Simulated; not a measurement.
**C3H4F2 (SMILES C/C(F)=C/F) at RPA@PBE/def2-SVP**

Aim: the vertical singlet–triplet gap of C3H4F2 at RPA@PBE/def2-SVP, from 2 runs. 

Program for the calculation: unnamed code.

56 further runs of the same task are left out: 56 set aside as unsound or not needed.

## 1. The system as given

The species is C3H4F2 (9 atoms), meant as a singlet with charge 0. As SMILES, `C/C(F)=C/F`. The shape is that of a PBE0-D4/def2-TZVP optimisation.

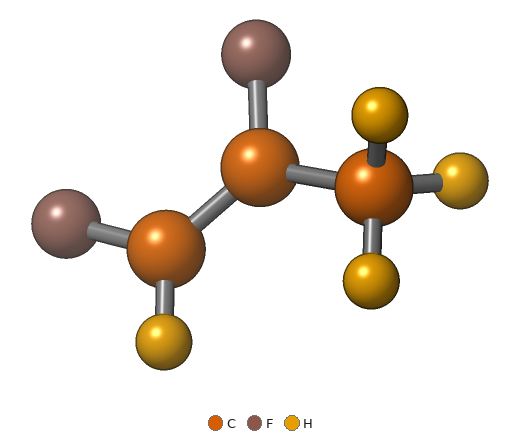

Viewed from a chosen angle; carbon orange, fluorine brown, hydrogen amber.

## 2. The energy at RPA@PBE/def2-SVP

Contents of run.yaml:

```yaml
crystal:
  periodic: [false, false, false]
  atoms:
    - {symbol: C, position_ang: [0.766000, -0.538500, 0.678800]}
    - {symbol: C, position_ang: [0.118800, 0.302000, -0.350000]}
    - {symbol: F, position_ang: [0.973700, 0.962100, -1.142100]}
    - {symbol: C, position_ang: [-1.184900, 0.440400, -0.533100]}
    - {symbol: F, position_ang: [-1.690600, 1.221500, -1.488200]}
    - {symbol: H, position_ang: [1.405700, -1.291600, 0.210700]}
    - {symbol: H, position_ang: [1.392600, 0.072900, 1.333800]}
    - {symbol: H, position_ang: [0.016700, -1.045800, 1.286400]}
    - {symbol: H, position_ang: [-1.924000, -0.065400, 0.072700]}
basis:
  gaussian:
    orbitals: def2-SVP
hamiltonian:
  xc: pbe
correlation:
  method: rpa
  frozen_orbitals: {C: 1, F: 1, H: 0}
accuracy: high
```

On the command line:

```bash
$ dft run run.yaml --threads 1 --pin off --max-ram 3480MiB --events-out events.jsonl --progress --plain --runs-dir runs
```

What it wrote:

```text
Warning: RAYON_NUM_THREADS=1 ignored (pool sized by the plan → 1); use --threads N
Functional definition: PBE
  name "PBE"
  parameter kappa = 0.804
  parameter beta = 0.06672455060314922
  exchange = pbe_x(kappa = kappa, mu = beta*pi^2/3)
  correlation = pbe_c(beta = beta)
2116 factors; integrals over basis functions are off by at most 5.6e-9 eV
mean field evaluation 1: about -8586.8402 eV, gradient 5.1e1 eV
mean field evaluation 2: about -8586.8242 eV, gradient 5.1e1 eV
mean field evaluation 4: about -8592.8287 eV, gradient 1.2e1 eV
mean field evaluation 8: about -8593.1061 eV, gradient 7.0e-1 eV
mean field evaluation 16: about -8593.1054 eV, gradient 6.3e-5 eV
mean field -8593.10543952 eV, -315.7908002864 hartree, gradient 1.6e-8 eV, S^2 0.000000; 0 other end points of the search recorded, 0 dependent functions left out
5 core orbitals not correlated: weight in the atoms' cores, before any rotation towards them, 1.000 or more for the frozen orbitals, at most 0.000 for the correlated occupied ones
reference -8557.43253851 eV, -314.4798453542 hartree; 15, 15 occupied and 70, 70 virtual orbitals, 2116 factors
Total energy: -8589.68240188 eV, -315.6650059733 hartree
```

It took 4.8 s on 1 thread of AMD EPYC 9R45 (Zen 5), shared host; peak memory 0.36 GiB.

## 3. The triplet

Contents of in.yaml:

```yaml
basis:
  gaussian: {orbitals: def2-SVP}
crystal:
  periodic: [false, false, false]
  atoms:
    - {symbol: C, position_ang: [0.766000, -0.538500, 0.678800]}
    - {symbol: C, position_ang: [0.118800, 0.302000, -0.350000]}
    - {symbol: F, position_ang: [0.973700, 0.962100, -1.142100]}
    - {symbol: C, position_ang: [-1.184900, 0.440400, -0.533100]}
    - {symbol: F, position_ang: [-1.690600, 1.221500, -1.488200]}
    - {symbol: H, position_ang: [1.405700, -1.291600, 0.210700]}
    - {symbol: H, position_ang: [1.392600, 0.072900, 1.333800]}
    - {symbol: H, position_ang: [0.016700, -1.045800, 1.286400]}
    - {symbol: H, position_ang: [-1.924000, -0.065400, 0.072700]}
magnetization: {spin_polarized: true, initial_magnetization: 2}
hamiltonian: {xc: {name: PBE}}
correlation: {method: rpa, frozen_orbitals: {C: 1, F: 1, H: 0}}
accuracy: high
```

On the command line:

```bash
$ dft run in.yaml --threads 1 --pin off --max-ram 3480MiB --events-out events.jsonl --progress --plain --runs-dir runs
```

What it wrote, cut to the lines that bear on the results:

```text
Warning: RAYON_NUM_THREADS=1 ignored (pool sized by the plan → 1); use --threads N
[... 6 set-up lines as earlier in the session ...]
2116 factors; integrals over basis functions are off by at most 5.6e-9 eV
mean field evaluation 1: about -8581.0343 eV, gradient 3.8e1 eV
mean field evaluation 2: about -8581.0145 eV, gradient 3.8e1 eV
mean field evaluation 4: about -8588.0955 eV, gradient 1.3e1 eV
mean field evaluation 8: about -8588.5763 eV, gradient 3.1e-1 eV
mean field evaluation 16: about -8588.5768 eV, gradient 8.5e-5 eV
mean field -8588.57684293 eV, -315.6243774311 hartree, gradient 4.6e-8 eV, S^2 2.005037; 0 other end points of the search recorded, 0 dependent functions left out
5 core orbitals not correlated: weight in the atoms' cores, before any rotation towards them, 1.000 or more for the frozen orbitals, at most 0.000 for the correlated occupied ones
reference -8553.48494863 eV, -314.3347741019 hartree; 16, 14 occupied and 69, 71 virtual orbitals, 2116 factors
Total energy: -8584.93121553 eV, -315.4904030955 hartree
```

Run time: 8.1 s. Hardware: 1 thread of AMD EPYC 9R45 (Zen 5), shared host; peak memory 0.41 GiB.

## 4. What came out

Level: RPA@PBE/def2-SVP, 5 core orbitals frozen.

| quantity | value |
| --- | --- |
| singlet: total energy | -315.66501 Eh |
| singlet: RPA correlation energy (valence) | -1185.2 mEh |
| triplet: total energy | -315.49040 Eh |
| triplet: RPA correlation energy (valence) | -1155.6 mEh |
| triplet: ⟨S²⟩ of the reference determinant | 2.005 |
| vertical energy of the triplet above the singlet | 4.751 eV |

In words: At this shape the triplet lies 4.75 eV (110 kcal/mol) above the singlet.
